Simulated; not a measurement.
**FeNiPt2: geometry relaxation (part 1 of 3)**

System: FeNiPt2 (P1, 8 atoms in the cell).
Method: DFT PBE, scalar-relativistic, plane waves, PAW, spin-polarised.

The structure was made by a generator, so it may or may not be a known phase. Figures and captions count atoms from 1; the log counts them from 0 in places.

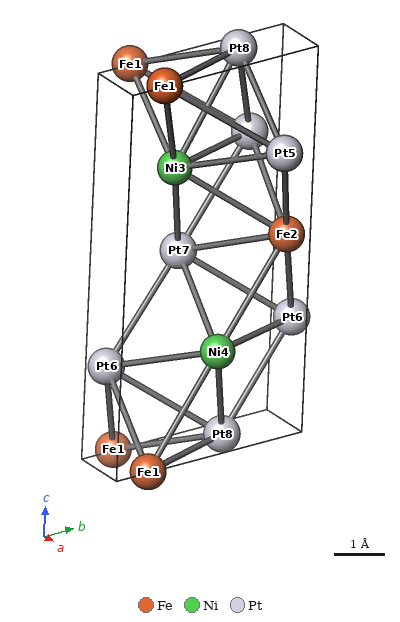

*The structure as given in the input (ball-and-stick view of the cell of the calculation, seen slightly off an axis; atoms are numbered from 1 in the order of the input).*

Input
```yaml
crystal:
  lattice:
    - [3.6287471191, 0.0, 0.0]
    - [0.0017293045, 3.8958568165, 0.0]
    - [1.7385901078, 1.8751080554, 7.7971598906]
  atoms:
    - { symbol: Fe, position: [0.9421891083, 0.1820363587, 0.9985034531], spin: 3.23 }
    - { symbol: Fe, position: [0.6860346053, 0.9322572489, 0.5034612833], spin: 3.23 }
    - { symbol: Ni, position: [0.5631821496, 0.3300239408, 0.745487449], spin: 0.46 }
    - { symbol: Ni, position: [0.812119839, 0.5585643255, 0.2539909663], spin: 0.46 }
    - { symbol: Pt, position: [0.0534932924, 0.8295604133, 0.7466503655], spin: 0.3 }
    - { symbol: Pt, position: [0.3022655452, 0.0537892331, 0.2510324601], spin: 0.3 }
    - { symbol: Pt, position: [0.192980148, 0.4410406312, 0.4954677338], spin: 0.3 }
    - { symbol: Pt, position: [0.4477353121, 0.6727278485, 0.0054062888], spin: 0.3 }
basis:
  ecutwfc: 420
kpoints:
  mp_grid: { grid: [6, 4, 2] }
hamiltonian:
  xc: pbe
scf:
  occupations: { method: gaussian, width: 0.1 }
  lower_state_search: "off"
output:
  forces: true
  stress: true
  eigenvalues: true
  populations: true
magnetization:
  spin_polarized: true
relax:
  adjacent_minimum: "off"
  f_tol: 0.04
  max_steps: 70
  cell: { stress_tol: 0.4 }
```

Machine: 4 threads of Intel Xeon @ 2.50GHz (Skylake/Cascade Lake), 32 GiB of memory available, shared host.

Run as:
```bash
dft run input.yaml --threads 4 --pin off --max-ram 8192MiB --backend cpu --events-out ev --progress --plain --runs-dir out
```

Log
```
Engine: dft, x86_64-unknown-linux-gnu
Pseudopotentials: kind: paw
Pseudopotential: Fe, paw, valence charge 16, recommended cutoff 420 eV (normal), Fe.paw
Pseudopotential: Ni, paw, valence charge 18, recommended cutoff 420 eV (normal), Ni.paw
Pseudopotential: Pt, paw, valence charge 18, recommended cutoff 420 eV (normal), Pt.paw
Functional definition: PBE
  parameter kappa = 0.804
  parameter beta = 0.06672455060314922
  exchange = pbe_x(kappa = kappa, mu = beta*pi^2/3)
  correlation = pbe_c(beta = beta)
Crystal: 8 atoms, lattice volume = 110.229 Å³
Basis set: ecut = 420 eV, 2147 PW (Γ), exchange–correlation on 50×54×120 points (8 copies of the dense FFT grid, shifted against one another)
Bands: 90, of which v1, the nominal top of the filled ones, is band 70 counted from 1 (69 counted from 0)
Symmetry: 1 space group operations
Space group: P1 (ITA 1), of the structure as read, at distance tolerance 4.8e-5 Å
Magnetic group: BNS 1.1 (UNI 1), of the structure as read, at distance tolerance 4.8e-5 Å
k-points: 28 of 48 (time reversal used)
Non-local potential: Fe, projectors of the file, l = 0: 3, l = 1: 2, l = 2: 3, l = 3: 1
Non-local potential: Ni, projectors of the file, l = 0: 3, l = 1: 2, l = 2: 3, l = 3: 1
Non-local potential: Pt, projectors of the file, l = 0: 3, l = 1: 2, l = 2: 2, l = 3: 1
PAW form: soft (Blöchl's): semilocal exchange-correlation on the pseudo side does not see the compensation charge
PAW one-centre angular grid: Fe, 590 points (default); XC on 64 Gauss nodes
PAW one-centre angular grid: Ni, 590 points (default); XC on 64 Gauss nodes
PAW one-centre angular grid: Pt, 590 points (default); XC on 64 Gauss nodes
Initial density: superposition of atomic densities (chi_scale 0.1, normalization cell)
Starting moments: Σ|m| = 8.58 μB on 8 of 8 sites
Initial wavefunctions: pseudopotential atomic-orbital guess
Functional: x = pbe(κ = 0.804, μ = 0.2195149727645171), c = pbe(β = 0.06672455060314922)
SCF iter   1: F=—  HF=-70743.692737 eV  |F-HF|=—  |Δ(HF+E_count)|=         —  Δρ=1.99e-1 (↑1.09e-1 ↓1.99e-1)  dr2=1.22e2  dr2_m=5.32e0  M=4.904 μB ∫|m|=5.032 μB  β_m=0.30  ethr=3.10e-3  ⟨swp⟩=5.0  Hψ=15456  notcnv=0  defer=143
preconditioner: auto → Kerker (q_TF=auto, 2.839 Å⁻¹)  [metal: Δε(μ)=0.003 eV  Ē_g=9.008 eV  σ=0.100 eV  W_gap=0.02  n_scr=42 (ndim 8)  ℏωp=30.8 eV  f_vac=0.000  D(μ)=13.38/eV (n_scr^D=180)]
spin=Collinear: Kerker preconditioning applied to the charge; magnetization (m = ρ↑ − ρ↓) channel mixes plain (no charge-response kernel on spin).
SCF iter   2: F=—  HF=-70737.886936 eV  |F-HF|=—  |Δ(HF+E_count)|=    5.81e0  Δρ=1.25e-1 (↑8.05e-2 ↓1.25e-1)  dr2=4.02e1  dr2_m=7.46e-1  M=7.715 μB ∫|m|=7.893 μB  β_m=0.30  ethr=3.10e-3  ⟨swp⟩=3.0  Hψ=10730  notcnv=0  defer=581
SCF iter   3: F=—  HF=-70734.474872 eV  |F-HF|=—  |Δ(HF+E_count)|=    3.41e0  Δρ=6.96e-2 (↑3.22e-2 ↓6.96e-2)  dr2=8.77e0  dr2_m=4.79e-1  M=7.661 μB ∫|m|=7.871 μB  β_m=0.30  ethr=3.10e-3  ⟨swp⟩=2.8  Hψ=10109  notcnv=0  defer=577
SCF iter   4: F=—  HF=-70734.386742 eV  |F-HF|=—  |Δ(HF+E_count)|=   8.81e-2  Δρ=7.72e-2 (↑3.34e-2 ↓7.72e-2)  dr2=1.14e1  dr2_m=1.07e0  M=8.219 μB ∫|m|=8.494 μB  β_m=0.30  ethr=3.10e-3  ⟨swp⟩=2.0  Hψ=6458  notcnv=0  defer=577
SCF iter   5: F=—  HF=-70733.766677 eV  |F-HF|=—  |Δ(HF+E_count)|=   6.20e-1  Δρ=2.32e-2 (↑2.32e-2 ↓2.20e-2)  dr2=1.52e-1  dr2_m=4.54e-1  M=8.483 μB ∫|m|=8.779 μB  β_m=1.00  ethr=3.10e-3  ⟨swp⟩=2.0  Hψ=6386  notcnv=0  defer=581
SCF iter   6: F=—  HF=-70733.767866 eV  |F-HF|=—  |Δ(HF+E_count)|=   1.19e-3  Δρ=2.00e-2 (↑7.90e-3 ↓2.00e-2)  dr2=5.90e-1  dr2_m=1.19e-1  M=8.941 μB ∫|m|=9.351 μB  β_m=1.00  ethr=1.09e-4  ⟨swp⟩=2.0  Hψ=9110  notcnv=0  defer=581
SCF iter   7: F=—  HF=-70733.792353 eV  |F-HF|=—  |Δ(HF+E_count)|=   2.45e-2  Δρ=1.35e-2 (↑7.79e-3 ↓1.35e-2)  dr2=5.09e-1  dr2_m=2.78e-2  M=9.126 μB ∫|m|=9.592 μB  β_m=1.00  ethr=1.09e-4  ⟨swp⟩=2.1  Hψ=6249  notcnv=0  defer=581
SCF iter   8: F=—  HF=-70733.819280 eV  |F-HF|=—  |Δ(HF+E_count)|=   2.69e-2  Δρ=8.30e-3 (↑4.39e-3 ↓8.30e-3)  dr2=1.00e-1  dr2_m=2.34e-2  M=9.090 μB ∫|m|=9.585 μB  β_m=0.30  ethr=1.09e-4  ⟨swp⟩=2.0  Hψ=6206  notcnv=0  defer=581
Mixer restart at iter 8: flushing history
spin-set hold released at iteration 8 (site moments contracting): the magnetisation degrees of freedom join the quasi-Newton model from the next iteration; the mixer history was flushed
SCF iter   9: F=—  HF=-70733.885122 eV  |F-HF|=—  |Δ(HF+E_count)|=   6.58e-2  Δρ=1.30e-2 (↑4.93e-3 ↓1.30e-2)  dr2=2.63e-1  dr2_m=4.09e-2  M=9.126 μB ∫|m|=9.637 μB  β_m=0.34  ethr=7.17e-5  ⟨swp⟩=2.1  Hψ=6624  notcnv=0  defer=576
SCF iter  10: F=—  HF=-70733.930197 eV  |F-HF|=—  |Δ(HF+E_count)|=   4.51e-2  Δρ=1.65e-2 (↑6.36e-3 ↓1.65e-2)  dr2=5.31e-1  dr2_m=3.73e-2  M=9.131 μB ∫|m|=9.659 μB  β_m=0.11  ethr=7.17e-5  ⟨swp⟩=2.0  Hψ=9016  notcnv=0  defer=576
SCF iter  11: F=—  HF=-70733.927653 eV  |F-HF|=—  |Δ(HF+E_count)|=   2.54e-3  Δρ=4.63e-3 (↑3.34e-3 ↓4.63e-3)  dr2=1.09e-2  dr2_m=1.41e-2  M=9.181 μB ∫|m|=9.722 μB  β_m=0.11  ethr=7.17e-5  ⟨swp⟩=2.0  Hψ=5965  notcnv=0  defer=576
SCF iter  12: F=—  HF=-70733.943648 eV  |F-HF|=—  |Δ(HF+E_count)|=   1.60e-2  Δρ=3.45e-3 (↑3.45e-3 ↓3.40e-3)  dr2=6.51e-4  dr2_m=1.15e-2  M=9.222 μB ∫|m|=9.789 μB  β_m=0.34  ethr=7.81e-6  ⟨swp⟩=2.0  Hψ=8469  notcnv=0  defer=576
SCF iter  13: F=—  HF=-70733.944022 eV  |F-HF|=—  |Δ(HF+E_count)|=   3.74e-4  Δρ=2.72e-3 (↑2.72e-3 ↓1.67e-3)  dr2=8.81e-3  dr2_m=2.39e-3  M=9.251 μB ∫|m|=9.846 μB  β_m=0.37  ethr=4.65e-7  ⟨swp⟩=2.2  Hψ=8489  notcnv=0  defer=576
SCF iter  14: F=—  HF=-70733.946279 eV  |F-HF|=—  |Δ(HF+E_count)|=   2.26e-3  Δρ=3.04e-3 (↑7.30e-4 ↓3.04e-3)  dr2=1.02e-2  dr2_m=2.63e-3  M=9.252 μB ∫|m|=9.848 μB  β_m=0.27  ethr=4.65e-7  ⟨swp⟩=2.0  Hψ=8556  notcnv=0  defer=576
SCF iter  15: F=—  HF=-70733.945918 eV  |F-HF|=—  |Δ(HF+E_count)|=   3.60e-4  Δρ=4.39e-4 (↑3.40e-4 ↓4.39e-4)  dr2=1.04e-4  dr2_m=1.41e-4  M=9.260 μB ∫|m|=9.862 μB  β_m=0.61  ethr=4.65e-7  ⟨swp⟩=2.0  Hψ=7741  notcnv=0  defer=576
SCF iter  16: F=—  HF=-70733.945936 eV  |F-HF|=—  |Δ(HF+E_count)|=   1.81e-5  Δρ=1.61e-4 (↑1.28e-4 ↓1.61e-4)  dr2=2.65e-5  dr2_m=1.65e-5  M=9.264 μB ∫|m|=9.869 μB  β_m=0.80  ethr=7.41e-8  ⟨swp⟩=2.2  Hψ=6253  notcnv=0  defer=576
SCF iter  17: F=—  HF=-70733.945952 eV  |F-HF|=—  |Δ(HF+E_count)|=   1.55e-5  Δρ=3.57e-4 (↑6.82e-5 ↓3.57e-4)  dr2=1.90e-4  dr2_m=2.33e-5  M=9.265 μB ∫|m|=9.870 μB  β_m=0.80  ethr=1.90e-8  ⟨swp⟩=2.0  Hψ=6539  notcnv=0  defer=576
SCF iter  18: F=—  HF=-70733.945949 eV  |F-HF|=—  |Δ(HF+E_count)|=   2.67e-6  Δρ=2.66e-4 (↑7.26e-5 ↓2.66e-4)  dr2=1.22e-4  dr2_m=1.00e-5  M=9.265 μB ∫|m|=9.871 μB  β_m=0.58  ethr=1.90e-8  ⟨swp⟩=2.0  Hψ=5521  notcnv=0  defer=576
SCF iter  19: F=—  HF=-70733.945945 eV  |F-HF|=—  |Δ(HF+E_count)|=   4.54e-6  Δρ=1.11e-4 (↑3.53e-5 ↓1.11e-4)  dr2=2.68e-5  dr2_m=1.72e-6  M=9.265 μB ∫|m|=9.870 μB  β_m=0.41  ethr=1.90e-8  ⟨swp⟩=2.0  Hψ=5400  notcnv=0  defer=576
SCF iter  20: F=—  HF=-70733.945944 eV  |F-HF|=—  |Δ(HF+E_count)|=   9.97e-7  Δρ=6.32e-5 (↑1.73e-5 ↓6.32e-5)  dr2=6.18e-6  dr2_m=7.26e-7  M=9.265 μB ∫|m|=9.870 μB  β_m=0.33  ethr=1.90e-8  ⟨swp⟩=1.1  Hψ=4496  notcnv=0  defer=576
SCF iter  21: F=—  HF=-70733.945943 eV  |F-HF|=—  |Δ(HF+E_count)|=   1.55e-7  Δρ=2.99e-5 (↑4.49e-6 ↓2.99e-5)  dr2=8.82e-7  dr2_m=2.50e-7  M=9.265 μB ∫|m|=9.870 μB  β_m=0.42  ethr=4.42e-9  ⟨swp⟩=1.2  Hψ=4489  notcnv=0  defer=576
SCF iter  22: F=—  HF=-70733.945943 eV  |F-HF|=—  |Δ(HF+E_count)|=   8.38e-9  Δρ=2.22e-5 (↑5.66e-6 ↓2.22e-5)  dr2=4.94e-7  dr2_m=1.21e-7  M=9.265 μB ∫|m|=9.870 μB  β_m=0.71  ethr=6.30e-10  ⟨swp⟩=1.0  Hψ=4464  notcnv=0  defer=576
SCF iter  23: F=—  HF=-70733.945943 eV  |F-HF|=—  |Δ(HF+E_count)|=   1.13e-8  Δρ=1.04e-5 (↑2.94e-6 ↓1.04e-5)  dr2=2.17e-7  dr2_m=1.71e-8  M=9.265 μB ∫|m|=9.870 μB  β_m=0.62  ethr=3.53e-10  ⟨swp⟩=1.8  Hψ=4775  notcnv=0  defer=576
SCF iter  24: F=-70733.945943 eV  HF=-70733.945943 eV  |F-HF|=3.43e-8  |Δ(HF+E_count)|=   9.12e-9  Δρ=4.94e-6 (↑1.52e-6 ↓4.94e-6)  dr2=3.88e-8  dr2_m=3.54e-9  M=9.265 μB ∫|m|=9.870 μB  ethr=7.14e-11  ⟨swp⟩=9.0  Hψ=21202  notcnv=0
SCF 1 converged in 24 iterations: F = -70733.945943 eV  dr2 = 3.88e-8
  greatest PAW one-centre occupation: 1.002 electrons in one spin orbital (limit 2), on the Fe atom at site 0 (counted from 0), in its partial waves of l = 1
relax step   1: F+E_penalty+E_count = -70733.94594338 eV  Δ(F+E_penalty+E_count) = +0.000e0 eV  max|allowed force component| = 4.895e-1 eV/Å  Δτ_max = 0.0000 Å  P = +0.234 GPa  Ω = 110.229 Å³  (24 SCF iters, dr2 threshold 1.00e-7 eV, accepted)
Crystal: 8 atoms, lattice volume = 109.883 Å³
Basis set: ecut = 420 eV, 2159 PW (Γ), exchange–correlation on 50×54×120 points (8 copies of the dense FFT grid, shifted against one another)
Initial density: handed on by an earlier stage of this run
Starting moments: Σ|m| = 8.58 μB on 8 of 8 sites; this step starts from the density that it was given
Initial wavefunctions: those handed on with the density
iter 1 solved again at ethr=4.42e-5 eV; its pass at ethr=3.10e-3 eV (dr2=6.19e-2 eV) is discarded
```

The PBE cell relaxation behind this (8 atoms in its input) took 2.1 min (wall time) on 4 threads of Intel Xeon Platinum 8259CL (Skylake/Cascade Lake). The machine was shared, so the time is rough. The program was a development build.
